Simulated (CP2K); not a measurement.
# B3N3H6 (borazine): levels of theory compared

We compute a comparison of 3 runs (AM1, PM3, GFN1-xTB) of B3N3H6 (borazine). 

Program for the calculation: CP2K 2026.2.

3 further runs of the same task are left out: 2 that didn't finish, 1 set aside as unsound or not needed.

## 1. The structure to begin with

B3N3H6: 12 atoms, total charge 0, spin state singlet. SMILES: `B1NBNBN1`. The B1–H7 distance was set to 1.796 Å, away from the relaxed value. At this shape a bond of the SMILES string is far longer than usual.

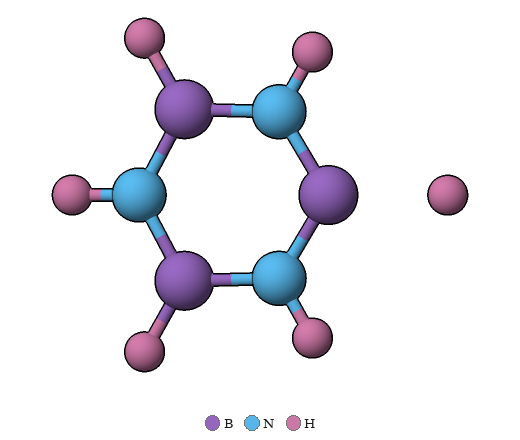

Viewed from a chosen angle; boron purple, nitrogen blue, hydrogen pink.

## 2. A single-point energy at AM1 (run 1)

Contents of molecule.xyz:

```xyz
12

B     -0.424937    -0.716319     0.148569
N      0.824833    -0.449709     0.778229
B      1.565783     0.745511     0.550399
N      1.005623     1.695361    -0.351521
B     -0.238867     1.491531    -1.014231
N     -0.928497     0.275081    -0.741931
H     -1.326890    -2.236960     0.463830
H      1.200513    -1.135339     1.411269
H      2.614233     0.943231     1.093589
H      1.510873     2.547111    -0.528161
H     -0.685957     2.307481    -1.767691
H     -1.809417     0.108941    -1.198371
```

Contents of job.inp:

```
&FORCE_EVAL
 METHOD Quickstep
 &DFT
  CHARGE 0
  MULTIPLICITY 1
  &QS
   METHOD AM1
   EPS_DEFAULT 1.0E-10
   &SE
    &COULOMB
     CUTOFF [angstrom] 50
     RC_RANGE [angstrom] 0
    &END COULOMB
    &EXCHANGE
     CUTOFF [angstrom] 50
     RC_RANGE [angstrom] 0
    &END EXCHANGE
   &END SE
  &END QS
  &POISSON
   PERIODIC NONE
   POISSON_SOLVER ANALYTIC
  &END POISSON
  &SCF
   SCF_GUESS ATOMIC
   EPS_SCF 1.0E-06
   MAX_SCF 100
   ADDED_MOS 4
   &DIAGONALIZATION
    ALGORITHM STANDARD
   &END DIAGONALIZATION
   &MIXING
    METHOD DIRECT_P_MIXING
    ALPHA 0.4
   &END MIXING
  &END SCF
  &PRINT
   &MOMENTS
    PERIODIC F
    REFERENCE COM
    MAX_MOMENT 1
   &END MOMENTS
   &MO ON
    ENERGIES T
    OCCUPATION_NUMBERS T
    NDIGITS 6
    &EACH
     QS_SCF 0
    &END EACH
    ADD_LAST NUMERIC
   &END MO
   &HIRSHFELD OFF
   &END HIRSHFELD
  &END PRINT
 &END DFT
 &SUBSYS
  &CELL
   ABC [angstrom] 20.4 20.8 19.2
   PERIODIC NONE
  &END CELL
  &TOPOLOGY
   COORD_FILE_NAME molecule.xyz
   COORD_FILE_FORMAT XYZ
   &CENTER_COORDINATES
   &END CENTER_COORDINATES
  &END TOPOLOGY
 &END SUBSYS
&END FORCE_EVAL

&GLOBAL
 PROJECT_NAME job
 RUN_TYPE ENERGY
 PRINT_LEVEL MEDIUM
&END GLOBAL
```

Started as:

```
$ OMP_NUM_THREADS=1 cp2k.psmp job.inp > job.out
```

Log:

```text
CP2K| version string:                                       CP2K version 2026.2
[...]
 GLOBAL| Method name                                                        CP2K
[...]
 GLOBAL| Run type                                                         ENERGY
[...]
                             - Atoms:                                         12
[...]
                             - Spherical basis functions:                     30
[...]
 Number of electrons:                                                         30
[...]
     1 P_Mix/Diag. 0.40E+00    0.0     0.70993995       -24.1961788998 -2.42E+01
[...]
    15 DIIS/Diag.  0.12E-06    0.0     0.00000017       -33.6546636523 -1.51E-11
  *** SCF run converged in    15 steps ***
  Core-core repulsion energy [eV]:                           2318.91712916156121
  Core Hamiltonian energy [eV]:                             -1444.37236008116179
  Two-electron integral energy [eV]:                        -3580.66948057401851
  Electronic energy [eV]:                                   -3234.70710036817127
  Total energy [eV]:                                         -915.78997120660995
  Atomic reference energy [eV]:                               912.66367989004914
  Heat of formation [kcal/mol]:                               -72.09399615399644
[...]
 SE_DIPOLE| Moment [Debye]         -0.17737143      -0.29905313       0.06215776
 SE_DIPOLE| Derivative [a.u.]       0.00000000       0.00000000       0.00000000
 ENERGY| Total FORCE_EVAL ( QS ) energy [hartree]            -33.654663652321382
[...]
```

Run time: 0.22 s. Hardware: 1 thread of Arm Neoverse V2, shared host.

## 3. The energy at PM3 (run 2)

Contents of molecule.pdb:

```
HETATM    1 B    MOL A   1      -0.425  -0.716   0.149  1.00  0.00           B
HETATM    2 N    MOL A   1       0.825  -0.450   0.778  1.00  0.00           N
HETATM    3 B    MOL A   1       1.566   0.746   0.550  1.00  0.00           B
HETATM    4 N    MOL A   1       1.006   1.695  -0.352  1.00  0.00           N
HETATM    5 B    MOL A   1      -0.239   1.492  -1.014  1.00  0.00           B
HETATM    6 N    MOL A   1      -0.928   0.275  -0.742  1.00  0.00           N
HETATM    7 H    MOL A   1      -1.327  -2.237   0.464  1.00  0.00           H
HETATM    8 H    MOL A   1       1.201  -1.135   1.411  1.00  0.00           H
HETATM    9 H    MOL A   1       2.614   0.943   1.094  1.00  0.00           H
HETATM   10 H    MOL A   1       1.511   2.547  -0.528  1.00  0.00           H
HETATM   11 H    MOL A   1      -0.686   2.307  -1.768  1.00  0.00           H
HETATM   12 H    MOL A   1      -1.809   0.109  -1.198  1.00  0.00           H
END
```

Contents of run.inp:

```
&FORCE_EVAL
 METHOD QS
 &DFT
  &QS
   METHOD PM3
   EPS_DEFAULT 1.0E-10
   &SE
    &COULOMB
     CUTOFF [angstrom] 50
     RC_RANGE [angstrom] 0
    &END COULOMB
    &EXCHANGE
     CUTOFF [angstrom] 50
     RC_RANGE [angstrom] 0
    &END EXCHANGE
   &END SE
  &END QS
  &POISSON
   PERIODIC NONE
   POISSON_SOLVER ANALYTIC
  &END POISSON
  &SCF
   SCF_GUESS ATOMIC
   EPS_SCF 1.0E-06
   MAX_SCF 50
   &OT
    MINIMIZER DIIS
    PRECONDITIONER FULL_SINGLE_INVERSE
   &END OT
   &OUTER_SCF
    EPS_SCF 1.0E-06
    MAX_SCF 10
   &END OUTER_SCF
  &END SCF
  &PRINT
   &MOMENTS
    PERIODIC F
    REFERENCE COM
    MAX_MOMENT 1
   &END MOMENTS
   &MO_CUBES
    NLUMO 1
    NHOMO -1
    WRITE_CUBE F
   &END MO_CUBES
   &HIRSHFELD OFF
   &END HIRSHFELD
  &END PRINT
 &END DFT
 &SUBSYS
  &CELL
   ABC 16.4 16.8 15.2
   PERIODIC NONE
  &END CELL
  &TOPOLOGY
   COORD_FILE_NAME molecule.pdb
   COORD_FILE_FORMAT PDB
   CONN_FILE_FORMAT OFF
   &CENTER_COORDINATES
   &END CENTER_COORDINATES
  &END TOPOLOGY
 &END SUBSYS
&END FORCE_EVAL

&GLOBAL
 PROJECT run
 RUN_TYPE ENERGY
 PRINT_LEVEL MEDIUM
&END GLOBAL
```

Started as:

```
$ OMP_NUM_THREADS=1 cp2k.psmp -i run.inp > run.out 2>&1
```

Log:

```text
CP2K| version string:                                       CP2K version 2026.2
[...]
 GLOBAL| Method name                                                        CP2K
[...]
 GLOBAL| Run type                                                         ENERGY
[...]
                             - Atoms:                                         12
[...]
                             - Spherical basis functions:                     30
[...]
 Number of electrons:                                                         30
[...]
     1 OT DIIS     0.80E-01    0.0     0.22385506       -21.3824009295 -2.14E+01
[...]
    20 OT DIIS     0.80E-01    0.0     0.00000058       -27.7952742850 -3.21E-10
  *** SCF run converged in    20 steps ***
  Core-core repulsion energy [eV]:                           2237.32877133375314
  Core Hamiltonian energy [eV]:                             -1166.96941378238080
  Two-electron integral energy [eV]:                        -3653.41447103992141
  Electronic energy [eV]:                                   -2993.67664930234150
  Total energy [eV]:                                         -756.34787796858836
  Atomic reference energy [eV]:                               753.52084539004898
  Heat of formation [kcal/mol]:                               -65.19292516496715
[...]
 SE_DIPOLE| Moment [Debye]         -0.38573653      -0.65999148       0.13300234
 SE_DIPOLE| Derivative [a.u.]       0.00000000       0.00000000       0.00000000
 *** WARNING in qs_scf_post_se.F:140 :: Printing of MO cube files not ***
 *** implemented for Semi-Empirical method.                           ***
 ENERGY| Total FORCE_EVAL ( QS ) energy [hartree]            -27.795274285043547
[...]
```

It took 0.69 s on 1 thread of Arm Neoverse V2, shared host.

## 4. A single-point energy at GFN1-xTB (run 3)

molecule.xyz is that of step 2.

Contents of qs.inp:

```
&GLOBAL
 PROJECT qs
 RUN_TYPE ENERGY
 PRINT_LEVEL MEDIUM
&END
&FORCE_EVAL
 METHOD QUICKSTEP
 &DFT
  ! Quickstep
  &QS
   METHOD XTB
   EPS_DEFAULT 1.0E-10
   &XTB
    GFN_TYPE 1
    CHECK_ATOMIC_CHARGES F
   &END
  &END
  ! isolated system
  &POISSON
   PERIODIC NONE
   POISSON_SOLVER ANALYTIC
  &END
  ! SCF settings
  &SCF
   SCF_GUESS ATOMIC
   EPS_SCF 1.0E-06
   MAX_SCF 150
   &DIAGONALIZATION
    ALGORITHM STANDARD
   &END
   &MIXING
    METHOD DIRECT_P_MIXING
    ALPHA 0.4
   &END
  &END
  &PRINT
   &MOMENTS
    PERIODIC F
    REFERENCE COM
    MAX_MOMENT 1
   &END
   &MO ON
    ENERGIES T
    OCCUPATION_NUMBERS T
    NDIGITS 6
    &EACH
     QS_SCF 0
    &END
    ADD_LAST NUMERIC
   &END
   &HIRSHFELD OFF
   &END
  &END
 &END
 &SUBSYS
  ! box in angstrom
  &CELL
   ABC 20.4 20.8 19.2
   PERIODIC NONE
  &END
  &TOPOLOGY
   COORD_FILE_NAME molecule.xyz
   COORD_FILE_FORMAT XYZ
   &CENTER_COORDINATES
   &END
  &END
 &END
&END
```

Started as:

```
$ OMP_NUM_THREADS=1 cp2k.psmp -i qs.inp -o qs.out
```

Log:

```text
CP2K| version string:                                       CP2K version 2026.2
[...]
 GLOBAL| Method name                                                        CP2K
[...]
 GLOBAL| Run type                                                         ENERGY
[...]
                             - Atoms:                                         12
[...]
                             - Spherical basis functions:                     36
[...]
 Number of electrons:                                                         30
[...]
     1 P_Mix/Diag. 0.40E+00    0.0     0.67344828       -17.0229298921 -1.70E+01
[...]
    15 DIIS/Diag.  0.74E-07    0.0     0.00000011       -17.1390766384 -3.09E-13
  *** SCF run converged in    15 steps ***
[...]
 TB_DIPOLE| Moment [Debye]          0.64450941       1.08670046      -0.22537420
 TB_DIPOLE| Derivative [a.u.]       0.00000000       0.00000000       0.00000000
[...]
 ENERGY| Total FORCE_EVAL ( QS ) energy [hartree]            -17.139076638441281
[...]
```

Run time: 0.29 s. Hardware: 1 thread of Arm Neoverse V2, shared host.

## 5. The series

```
run     level  iteration cap  solver  energy (Eh)  dipole moment (D)  HOMO energy (eV)  heat of formation (kcal/mol)  wall time
  1       AM1            100    DIAG   -33.654664               0.35             -9.72                         -72.1     0.22 s
  2       PM3             50      OT   -27.795274               0.78                 –                         -65.2     0.69 s
  3  GFN1-xTB            150    DIAG   -17.139077               1.28            -10.99                             –     0.29 s
```

## 6. Outcome

| quantity | value |
| --- | --- |
| run 3: total energy | -17.13908 Eh |
| run 3: dipole moment (from atomic charges alone) | 1.28 D |
| run 3: HOMO energy | -10.99 eV |
| run 3: dispersion energy | -11.72 kJ/mol |

The dipole moment (its size) runs from 0.35 D (AM1) to 1.28 D (GFN1-xTB). Some of these are taken from atomic charges alone. Force-field and semi-empirical energies have zeros of their own, so their totals don't compare. All runs together took 1.2 s, the longest 0.69 s.
